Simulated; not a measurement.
**1T-HfTe2 bilayer (AA) in a perpendicular field**

Wanted: the out-of-plane response of the 1T-HfTe2 bilayer (AA). A positive field points along +c.

Program: an electronic-structure code. Level of theory: plane-wave DFT, PBE-D4, built-in PAW, in the first sound run; inputs show where later runs differ. Results are calculated unless marked as measured.

**1. Starting point**

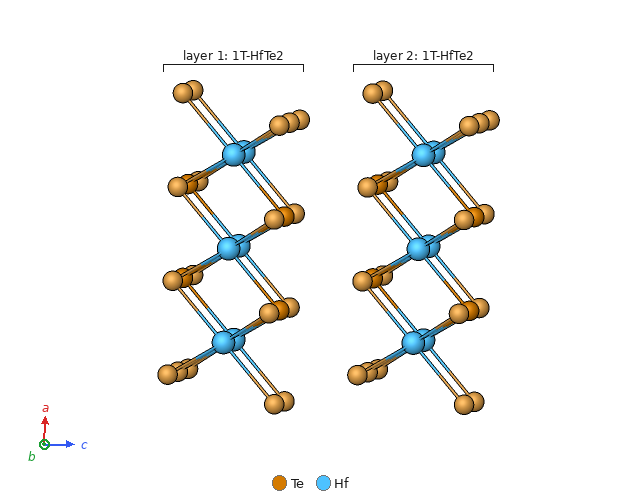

Start, viewed from the side, with the c axis across the page; tellurium orange, hafnium blue. 2×1×1 cells are drawn. Some periodic images of atoms are drawn too.

The cell holds 6 atoms: 4 Te and 2 Hf. Cell: a = 3.970 Å, b = 3.970 Å, c = 52.786 Å, α = 90.0°, β = 90.0°, γ = 120.0°. Regions: layer 1: 1T-HfTe2, 3 atoms (2 Te and 1 Hf); layer 2: 1T-HfTe2, 3 atoms (2 Te and 1 Hf). Vacuum lies along c.

**2. Relaxing the slab**

The starting cell is a guess, so the in-plane lattice and the atoms are relaxed first, with the slab cut off from its images along the normal.

Input file input.yaml:

```yaml
crystal:
  lattice:
    - [3.97, 0.0, 0.0]
    - [-1.985, 3.438120853, 0.0]
    - [0.0, 0.0, 52.7862946586]
  atoms:
    - { symbol: Te, position: [0.6666666667, 0.3333333333, 0.3968833224] }
    - { symbol: Hf, position: [0.0, 0.0, 0.4328126043] }
    - { symbol: Te, position: [0.3333333333, 0.6666666667, 0.4687418863] }
    - { symbol: Te, position: [0.6666666667, 0.3333333333, 0.5312581137] }
    - { symbol: Hf, position: [0.0, 0.0, 0.5671873957] }
    - { symbol: Te, position: [0.3333333333, 0.6666666667, 0.6031166776] }
  periodic: [true, true, false]
kpoints:
  mp_grid: { grid: [12, 12, 1] }
hamiltonian:
  xc: pbe
  dispersion: d4
scf:
  occupations: { method: fermi_dirac, width: 0.05 }
  convergence: { dr2_threshold: 1.0e-09 }
relax:
  f_tol: 0.004
  max_steps: 90
  cell: {}
output:
  write_potential: true
  write_density: true
  volumetric_format: npy
```

Started as:

```sh
dft run input.yaml --threads 4 --pin off --max-ram 6144MiB --backend cpu --events-out ev --progress --plain --runs-dir out
```

Numbers of over 12 decimals in the logs are rounded to 6 here.

Log:

```text
Warning: relax.cell: scf.convergence.dr2_threshold = 1e-9 eV is looser than the 1.37539819238e-10 eV advised for a relaxation that steers and ends on the stress (1e-10 eV for each atom of the cell: 6, times the square of relax.cell.stress_2d_tol = 0.05 N/m over 20.9 Å (the atoms' height at the walk's start and 5 Å past either face), 2.394e-2 GPa, over a crystal's default 0.05). What an SCF threshold leaves in a stress goes as its square root, and in the free energy as the threshold itself, and one threshold admits the most on a small cell: [figures from the program's tests cut] Set scf.convergence.dr2_threshold to 1.37539819238e-10 eV or tighter. [rest of the remark cut]
Engine: dft, x86_64-unknown-linux-gnu
Pseudopotentials: kind: paw
Pseudopotential: Te, paw, valence charge 16, recommended cutoff 420 eV (normal), Te.paw
Pseudopotential: Hf, paw, valence charge 26, recommended cutoff 420 eV (normal), Hf.paw
Functional definition: PBE
  parameter kappa = 0.804
  parameter beta = 0.066725
  exchange = pbe_x(kappa = kappa, mu = beta*pi^2/3)
  correlation = pbe_c(beta = beta)
Crystal: 6 atoms, lattice volume = 720.498 Å³
Basis set: ecut = 420 eV, 14241 PW (Γ), exchange–correlation on 54×54×720 points (8 copies of the dense FFT grid, shifted against one another)
Bands: 70, of which v1, the nominal top of the filled ones, is band 58 counted from 1 (57 counted from 0)
Symmetry: 12 space group operations
Space group: P-3m1 (ITA 164), of the structure as read, at distance tolerance 9.0e-5 Å
k-points: 19 of 144
Non-local potential: Te, projectors of the file, l = 0: 2, l = 1: 2, l = 2: 2, l = 3: 2
Non-local potential: Hf, projectors of the file, l = 0: 3, l = 1: 2, l = 2: 2, l = 3: 3
PAW form: soft (Blöchl's): semilocal exchange-correlation on the pseudo side does not see the compensation charge
PAW one-centre angular grid: Te, 590 points (default); XC on 64 Gauss nodes
PAW one-centre angular grid: Hf, 590 points (default); XC on 64 Gauss nodes
Initial density: superposition of atomic densities (neutral atoms: chi_scale 0, normalization atom), corrected by the library's trained network
Initial wavefunctions: pseudopotential atomic-orbital guess
Functional: x = pbe(κ = 0.804, μ = 0.219515), c = pbe(β = 0.066725)
SCF iter   1: F=—  HF=-59369.096986 eV  |F-HF|=—  |Δ(HF+E_count)|=         —  Δρ=8.26e-4  dr2=1.23e-2  ethr=1.77e-3  ⟨swp⟩=11.4  Hψ=6677  notcnv=0  defer=22
preconditioner: auto → LDOS  [metal: Δε(μ)=0.042 eV  Ē_g=11.233 eV  σ=0.050 eV  W_gap=0.21  n_scr=122 (ndim 8)  ℏωp=10.7 eV  f_vac=0.724  D(μ)=1.73/eV (n_scr^D=10)  β→1.0]
SCF iter   2: F=—  HF=-59369.106467 eV  |F-HF|=—  |Δ(HF+E_count)|=   9.48e-3  Δρ=8.94e-4  dr2=3.81e-2  ethr=1.06e-5  ⟨swp⟩=4.0  Hψ=3505  notcnv=0  defer=75
SCF iter   3: F=—  HF=-59369.100702 eV  |F-HF|=—  |Δ(HF+E_count)|=   5.77e-3  Δρ=1.97e-4  dr2=1.23e-3  ethr=1.06e-5  ⟨swp⟩=3.0  Hψ=2507  notcnv=0  defer=75
SCF iter   4: F=—  HF=-59369.100574 eV  |F-HF|=—  |Δ(HF+E_count)|=   1.28e-4  Δρ=6.57e-5  dr2=3.74e-5  ethr=1.06e-6  ⟨swp⟩=3.0  Hψ=2033  notcnv=0  defer=75
SCF iter   5: F=—  HF=-59369.100556 eV  |F-HF|=—  |Δ(HF+E_count)|=   1.78e-5  Δρ=1.82e-5  dr2=8.37e-6  ethr=3.22e-8  ⟨swp⟩=3.5  Hψ=2781  notcnv=0  defer=75
SCF iter   6: F=—  HF=-59369.100610 eV  |F-HF|=—  |Δ(HF+E_count)|=   5.41e-5  Δρ=5.97e-6  dr2=6.53e-7  ethr=7.21e-9  ⟨swp⟩=3.1  Hψ=2651  notcnv=0  defer=75
SCF iter   7: F=—  HF=-59369.100610 eV  |F-HF|=—  |Δ(HF+E_count)|=   2.80e-8  Δρ=2.21e-6  dr2=8.47e-8  ethr=5.63e-10  ⟨swp⟩=3.1  Hψ=2596  notcnv=0  defer=75
SCF iter   8: F=—  HF=-59369.100610 eV  |F-HF|=—  |Δ(HF+E_count)|=   1.24e-7  Δρ=5.75e-7  dr2=3.06e-9  ethr=7.30e-11  ⟨swp⟩=3.1  Hψ=2286  notcnv=0  defer=73
SCF iter   9: F=-59369.100610 eV  HF=-59369.100610 eV  |F-HF|=6.56e-9  |Δ(HF+E_count)|=   1.57e-8  Δρ=2.26e-7  dr2=7.29e-10  ethr=1.00e-12  ⟨swp⟩=11.8  Hψ=9536  notcnv=0
SCF 1 converged in 9 iterations: F = -59369.100610 eV  dr2 = 7.29e-10
  greatest PAW one-centre occupation: 0.998 electrons in one spin orbital (limit 2), on the Hf atom at site 4 (counted from 0), in its partial waves of l = 3
relax step   1: F+E_penalty+E_count = -59369.10061024 eV  Δ(F+E_penalty+E_count) = +0.000e0 eV  max|allowed force component| = 1.101e0 eV/Å  Δτ_max = 0.0000 Å  P = -5.976 N/m  Ω = 720.498 Å³  fix = [c, alpha, beta]  reactions: c -0.000 N/m  (9 SCF iters, accepted)
Crystal: 6 atoms, lattice volume = 708.830 Å³
Basis set: ecut = 420 eV, 14025 PW (Γ), exchange–correlation on 54×54×720 points (8 copies of the dense FFT grid, shifted against one another)
Initial density: handed on by an earlier stage of this run
Initial wavefunctions: those handed on with the density
iter 1 solved again at ethr=4.15e-4 eV; its pass at ethr=3.10e-3 eV (dr2=4.82e-1 eV) is discarded
SCF iter   1: F=—  HF=-59369.403699 eV  |F-HF|=—  |Δ(HF+E_count)|=         —  Δρ=4.61e-3  dr2=4.88e-1  ethr=4.15e-4  ⟨swp⟩=3.8  Hψ=7444  notcnv=0
preconditioner: auto → LDOS  [metal: Δε(μ)=0.048 eV  Ē_g=11.511 eV  σ=0.050 eV  W_gap=0.24  n_scr=110 (ndim 8)  ℏωp=10.8 eV  f_vac=0.731  D(μ)=2.00/eV (n_scr^D=12)  β→1.0]
SCF iter   2: F=—  HF=-59369.408606 eV  |F-HF|=—  |Δ(HF+E_count)|=   4.91e-3  Δρ=3.53e-3  dr2=5.08e-1  ethr=4.15e-4  ⟨swp⟩=6.2  Hψ=3355  notcnv=0  defer=14
SCF iter   3: F=—  HF=-59369.327215 eV  |F-HF|=—  |Δ(HF+E_count)|=   8.14e-2  Δρ=7.17e-4  dr2=1.24e-2  ethr=4.15e-4  ⟨swp⟩=4.0  Hψ=2238  notcnv=0  defer=50
SCF iter   4: F=—  HF=-59369.324953 eV  |F-HF|=—  |Δ(HF+E_count)|=   2.26e-3  Δρ=1.84e-4  dr2=1.63e-4  ethr=1.07e-5  ⟨swp⟩=3.4  Hψ=2384  notcnv=0  defer=57
SCF iter   5: F=—  HF=-59369.325157 eV  |F-HF|=—  |Δ(HF+E_count)|=   2.04e-4  Δρ=8.62e-5  dr2=8.60e-5  ethr=1.41e-7  ⟨swp⟩=3.3  Hψ=2794  notcnv=0  defer=57
SCF iter   6: F=—  HF=-59369.325161 eV  |F-HF|=—  |Δ(HF+E_count)|=   3.23e-6  Δρ=2.58e-5  dr2=3.43e-6  ethr=7.41e-8  ⟨swp⟩=2.8  Hψ=2379  notcnv=0  defer=57
SCF iter   7: F=—  HF=-59369.325223 eV  |F-HF|=—  |Δ(HF+E_count)|=   6.25e-5  Δρ=1.57e-5  dr2=1.47e-6  ethr=2.96e-9  ⟨swp⟩=3.4  Hψ=3078  notcnv=0  defer=57
SCF iter   8: F=—  HF=-59369.325223 eV  |F-HF|=—  |Δ(HF+E_count)|=   3.95e-7  Δρ=6.26e-6  dr2=2.36e-7  ethr=1.26e-9  ⟨swp⟩=2.7  Hψ=2544  notcnv=0  defer=57
SCF iter   9: F=—  HF=-59369.325223 eV  |F-HF|=—  |Δ(HF+E_count)|=   3.17e-9  Δρ=9.15e-7  dr2=9.82e-9  ethr=2.04e-10  ⟨swp⟩=3.0  Hψ=2666  notcnv=0  defer=57
SCF iter  10: F=—  HF=-59369.325223 eV  |F-HF|=—  |Δ(HF+E_count)|=   2.55e-9  Δρ=3.70e-7  dr2=2.16e-9  ethr=8.47e-12  ⟨swp⟩=3.2  Hψ=2991  notcnv=0  defer=57
[...]
SCF iter   6: F=—  HF=-59369.437061 eV  |F-HF|=—  |Δ(HF+E_count)|=   1.93e-5  Δρ=1.79e-5  dr2=3.61e-6  ethr=2.13e-8  ⟨swp⟩=3.1  Hψ=2723  notcnv=0
SCF iter   7: F=—  HF=-59369.437118 eV  |F-HF|=—  |Δ(HF+E_count)|=   5.72e-5  Δρ=7.05e-6  dr2=6.46e-7  ethr=3.12e-9  ⟨swp⟩=3.8  Hψ=2767  notcnv=0
SCF iter   8: F=—  HF=-59369.437119 eV  |F-HF|=—  |Δ(HF+E_count)|=   8.31e-7  Δρ=1.85e-6  dr2=1.72e-8  ethr=5.57e-10  ⟨swp⟩=3.4  Hψ=2562  notcnv=0
SCF iter   9: F=—  HF=-59369.437119 eV  |F-HF|=—  |Δ(HF+E_count)|=   1.29e-7  Δρ=7.90e-7  dr2=3.90e-9  ethr=1.48e-11  ⟨swp⟩=3.1  Hψ=3063  notcnv=0
SCF iter  10: F=-59369.437119 eV  HF=-59369.437119 eV  |F-HF|=6.55e-9  |Δ(HF+E_count)|=   1.14e-8  Δρ=2.64e-7  dr2=3.16e-10  ethr=1.00e-12  ⟨swp⟩=11.7  Hψ=9794  notcnv=0
SCF 3 converged in 10 iterations: F = -59369.437119 eV  dr2 = 3.16e-10
relax step   3: F+E_penalty+E_count = -59369.43711916 eV  Δ(F+E_penalty+E_count) = -1.119e-1 eV  max|allowed force component| = 5.333e-2 eV/Å  Δτ_max = 0.1905 Å  P = -0.753 N/m  Ω = 704.830 Å³  energy of the carried Pulay correction = +6.841e-4 eV  fix = [c, alpha, beta]  reactions: c -0.000 N/m  (10 SCF iters, accepted)
[...]
relax step   4: F+E_penalty+E_count = -59369.42800103 eV  Δ(F+E_penalty+E_count) = +9.118e-3 eV  max|allowed force component| = 1.796e-1 eV/Å  Δτ_max = 0.1932 Å  P = +0.050 N/m  Ω = 698.962 Å³  energy of the carried Pulay correction = +9.442e-4 eV  fix = [c, alpha, beta]  (10 SCF iters, rejected (line search))
[...]
relax step   5: F+E_penalty+E_count = -59369.44633918 eV  Δ(F+E_penalty+E_count) = -9.220e-3 eV  max|allowed force component| = 2.019e-2 eV/Å  Δτ_max = 0.0603 Å  P = -0.121 N/m  Ω = 700.347 Å³  energy of the carried Pulay correction = +8.826e-4 eV  fix = [c, alpha, beta]  reactions: c -0.000 N/m  (10 SCF iters, accepted)
[...]
relax step   6: F+E_penalty+E_count = -59369.44722397 eV  Δ(F+E_penalty+E_count) = -8.848e-4 eV  max|allowed force component| = 1.853e-2 eV/Å  Δτ_max = 0.0267 Å  P = -0.032 N/m  Ω = 698.289 Å³  energy of the carried Pulay correction = +9.742e-4 eV  fix = [c, alpha, beta]  reactions: c -0.000 N/m  (8 SCF iters, accepted)
[...]
relax step   7: F+E_penalty+E_count = -59369.44727859 eV  Δ(F+E_penalty+E_count) = -5.462e-5 eV  max|allowed force component| = 7.902e-4 eV/Å  Δτ_max = 0.0024 Å  P = +0.007 N/m  Ω = 698.695 Å³  energy of the carried Pulay correction = +9.561e-4 eV  fix = [c, alpha, beta]  reactions: c +0.000 N/m  (6 SCF iters, accepted)
Initial wavefunctions: pseudopotential atomic-orbital guess (no wavefunctions were taken with the density)
iter 1 solved again at ethr=1.75e-7 eV; its pass at ethr=3.10e-3 eV (dr2=2.02e-4 eV) is discarded
SCF iter   1: F=—  HF=-59369.446211 eV  |F-HF|=—  |Δ(HF+E_count)|=         —  Δρ=1.57e-5  dr2=2.44e-7  ethr=1.75e-7  ⟨swp⟩=6.8  Hψ=12508  notcnv=0
preconditioner: auto → LDOS  [metal: Δε(μ)=0.054 eV  Ē_g=11.437 eV  σ=0.050 eV  W_gap=0.26  n_scr=110 (ndim 8)  ℏωp=10.9 eV  f_vac=0.735  D(μ)=1.61/eV (n_scr^D=10)  β→1.0]
SCF iter   2: F=—  HF=-59369.446252 eV  |F-HF|=—  |Δ(HF+E_count)|=   4.07e-5  Δρ=1.35e-5  dr2=1.01e-6  ethr=2.10e-10  ⟨swp⟩=4.9  Hψ=4393  notcnv=0
SCF iter   3: F=—  HF=-59369.446250 eV  |F-HF|=—  |Δ(HF+E_count)|=   1.95e-6  Δρ=4.63e-6  dr2=2.82e-7  ethr=2.10e-10  ⟨swp⟩=3.4  Hψ=3115  notcnv=0
SCF iter   4: F=—  HF=-59369.446250 eV  |F-HF|=—  |Δ(HF+E_count)|=   5.76e-8  Δρ=8.83e-7  dr2=2.02e-8  ethr=2.10e-10  ⟨swp⟩=3.0  Hψ=2994  notcnv=0
SCF iter   5: F=-59369.446250 eV  HF=-59369.446250 eV  |F-HF|=6.69e-10  |Δ(HF+E_count)|=   1.53e-9  Δρ=2.54e-7  dr2=5.21e-10  ethr=1.00e-12  ⟨swp⟩=15.6  Hψ=12271  notcnv=0
SCF 8 converged in 5 iterations: F = -59369.446250 eV  dr2 = 5.21e-10
relax step   8: F+E_penalty+E_count = -59369.44624993 eV  Δ(F+E_penalty+E_count) = +1.029e-3 eV  max|allowed force component| = 9.114e-4 eV/Å  Δτ_max = 0.0000 Å  P = +0.009 N/m  Ω = 698.695 Å³  fix = [c, alpha, beta]  reactions: c +0.000 N/m  stress off target by 9.12e-3 N/m on what of the cell is left free  SCF on the basis re-selected at this cell (its energy is not comparable with the rows above)  (5 SCF iters)
basis re-selected at this cell: Δ(F+E_penalty+E_count) = +1.029e-3 eV, ΔP = +0.002 N/m vs the last step (what re-selecting the basis moved, of the pressure what is left beyond the Pulay correction that the steps carried, after the strain that the cell walked since its last selection, with what the two solves' SCF thresholds leave and, on support functions, any second-order correction that the steps lacked; it is no m [...]
WARN: The output density's exchange-correlation potential varies sharply where the density is thin. Do not read a vacuum level from v_tot or v_xc, or from such a field of the output density. On a cell that repeats whose density bears no net charge and no dipole along the vacuum's axis use v_es (v_loc + v_h of the components); under efield.dipole_correction with no amplitude use v_es + v_field, which holds any externa [...]
SCF converged after 5 iterations
Free energy (F): -59369.446250 eV
Harris-Foulkes:  -59369.446250 eV  (|F-HF|=6.69e-10)
Internal energy: -59369.433394 eV  (E = F + TS)
E sigma→0 (E₀):  -59369.439822 eV
Entropy (-TS):   -0.012856 eV (-2.143 meV/atom)
Fermi energy:    -4.741411 eV
--- Per-component energies (eV) ---
  E_band       = -3142.330629
  E_kinetic    = 1564.836337
  E_local      = -849412.391861  (includes V_loc(G=0)·N_el)
  E_nonlocal   = -3728.924647
  E_hartree    = 424025.973463
  E_xc         = -1096.124478
  E_vxc        = -947.603875  (∫ρ·V_xc dr)
  E_paw        = -32503.350572  (= ΣΔE_a)
  E_vpaw       = 1329.816782  (= ΣTr[D̂ρ^β])
  E_aug_tail   = -0.000810  (compensation charges beyond the density's cutoff)
  E_ewald      = 401782.560526
  E_disp       = -2.011353  (pairwise vdW)
  E_smearing   = -0.012856  (= −TS)
  E_closure    = 0.000000  (closes the sum)
  Σ components = -59369.446250   (vs F -59369.446250, Δ=0.00e0)
--- Forces (eV/Å), atoms counted from 1 ---
  atom   1  Te     0.00000000    -0.00000000    -0.00007538
  atom   2  Hf    -0.00000000     0.00000000    -0.00027433
  atom   3  Te    -0.00000000     0.00000000     0.00091145
  atom   4  Te    -0.00000000    -0.00000000    -0.00091145
  atom   5  Hf     0.00000000    -0.00000000     0.00027433
  atom   6  Te     0.00000000     0.00000000     0.00007538
  max |Σ_I F_I| component: 2.31e-18 eV/Å
--- 2D stress c σ (N/m, compression-positive) ---
        0.009116      -0.000000       0.000000
        0.000000       0.009116       0.000000
        0.000000       0.000000       0.000000
  P = ½ c Tr σ = 0.0091 N/m
--- Band table (eV; the first three rows and the last of 19) ---
  k-point 0: bands = [... 54 lower, -4.3864, -4.3864, -4.2337, -4.2337, -3.8823, -3.7572, -3.7572, -3.7431, ... 8 higher]
  k-point 1: bands = [... 54 lower, -5.1686, -5.0591, -4.7746, -4.6295, -3.8881, -3.7387, -3.3940, -3.3781, ... 8 higher]
  k-point 2: bands = [... 54 lower, -6.0746, -5.3623, -5.2729, -5.1159, -4.0850, -3.9609, -3.0941, -2.9265, ... 8 higher]
  k-point 18: bands = [... 54 lower, -7.1055, -7.1055, -6.8422, -6.8422, -3.0995, -3.0376, -2.8428, -2.8428, ... 8 higher]
  the weakly bound empty levels are not read free of the cell's end (no_gap_told)
--- Relaxed structure (7 steps of the walk, 6 accepted, 1 SCFs on fresh bases) ---
  F+E_penalty+E_count = -59369.44624993 eV   max|allowed force component| = 9.114e-4 eV/Å   (the final SCF, on the basis selected at the relaxed cell)
  cell:  # Å, volume = 698.6954 Å³
    - [3.909471, 0, 0]
    - [-1.954736, 3.385701, 0]
    - [0, 0, 52.7862946586]
  atoms:
    - { symbol: Te, position: [0.666667, 0.333333, 0.402978] }
    - { symbol: Hf, position: [4.065483131385065e-18, 0, 0.436944] }
    - { symbol: Te, position: [0.333333, 0.666667, 0.470751] }
    - { symbol: Te, position: [0.666667, 0.333333, 0.529249] }
    - { symbol: Hf, position: [-4.065483131385064e-18, 0, 0.563056] }
    - { symbol: Te, position: [0.333333, 0.666667, 0.597022] }
```

The job ended after 71 s (4 threads of Intel Xeon Platinum 8559C (Emerald Rapids), shared host; peak memory 1.9 GiB; 4.6 min of CPU time).

Step by step:

```
step  energy less that of the first step (eV)  largest force component (eV/Å)  volume (Å³)
   1                                   0.0000                          1.1006       720.50
   2                                  -0.2246                          0.6718       708.83
   3                                  -0.3365                          0.0533       704.83
   4                                  -0.3274                          0.1796       698.96
   5                                  -0.3457                          0.0202       700.35
   6                                  -0.3466                          0.0185       698.29
   7                                  -0.3467                          0.0008       698.70
  8*                                  -0.3456                          0.0009       698.70
```

Relaxation steps marked * repeat the geometry before them on a plane-wave basis chosen anew for their cell, so energy and pressure can jump there. Relaxation step 4 was tried and not accepted.

The run keeps the 12 symmetry operations that it works with, so distortions that break them were not tested.

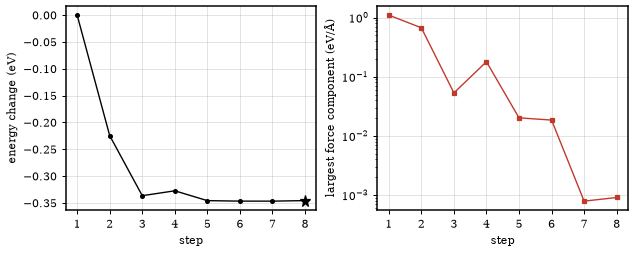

Energy and largest force along the relaxation. Stars mark steps on a basis chosen anew.

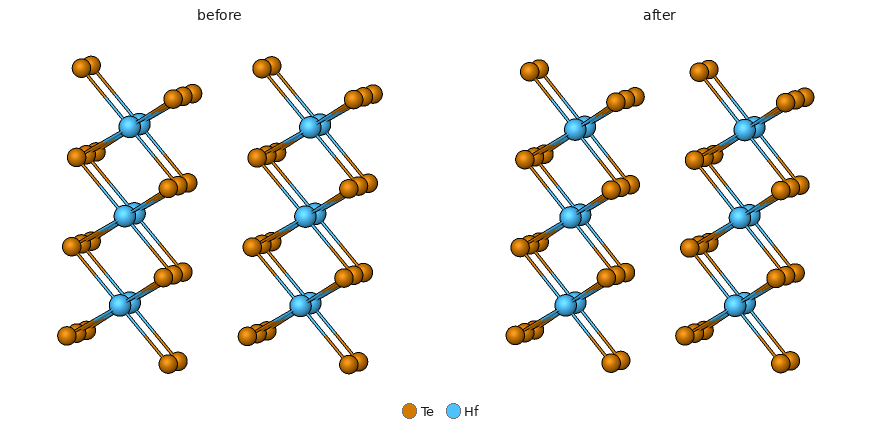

The structure before and after the relaxation, drawn at the same scale.

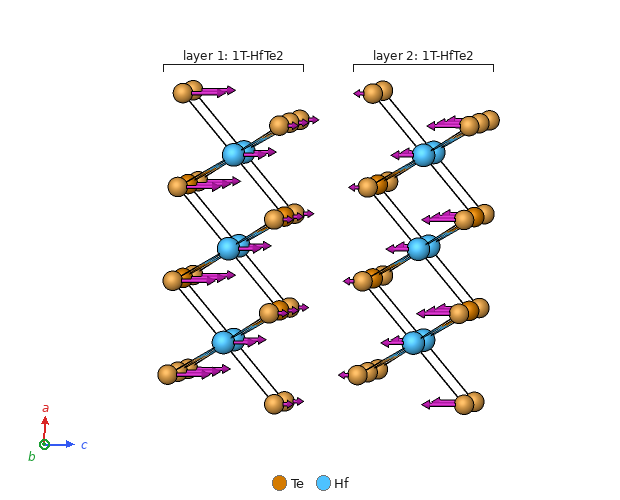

Displacements in the relaxation, exaggerated, measured against the changing cell; the longest in the cell stands for 0.32 Å. 2×1×1 cells are drawn. Some periodic images of atoms are drawn too.

```
cell as run  before  after  change
      a (Å)   3.970  3.909  -1.5 %
      b (Å)   3.970  3.909  -1.5 %
```

The atoms that moved most (Å, along periodic axes as changes of fractional coordinates times the final cell, across vacuum about the mean position):

```
atom     dx     dy      dz  length
 Te1  0.000  0.000   0.322   0.322
 Te6  0.000  0.000  -0.322   0.322
 Hf2  0.000  0.000   0.218   0.218
 Hf5  0.000  0.000  -0.218   0.218
 Te4  0.000  0.000  -0.106   0.106
 Te3  0.000  0.000   0.106   0.106
```

The relaxed structure:

```xyz
6
Lattice="3.9095 0.0000 0.0000 -1.9547 3.3857 0.0000 0.0000 0.0000 52.7863" Properties=species:S:1:pos:R:3
Te    1.9547    1.1286   21.2717
Hf    0.0000    0.0000   23.0646
Te    0.0000    2.2571   24.8492
Te    1.9547    1.1286   27.9371
Hf    0.0000    0.0000   29.7217
Te    0.0000    2.2571   31.5146
```

Numbers from this step:

- energy at zero smearing: -59369.4398 eV

The lattice constant a goes from 3.970 to 3.909 Å.

(Part 1 of 4 ends here.)

[Logs are printed without paths, hosts, clocks, repeated set-up lines and the standing remarks that a program may print on its own settings, such as how far it seeks lower states.]

[Hosts, paths, dates, database ids (printed as entryN), source tags and the programs' standing remarks are cut or masked in the printed files.]

[Maps of the electrostatic potential energy from the program leave out the sawtooth potential of an applied field or a dipole correction, so their vacuum need not be flat; planar profiles and work functions include it.]
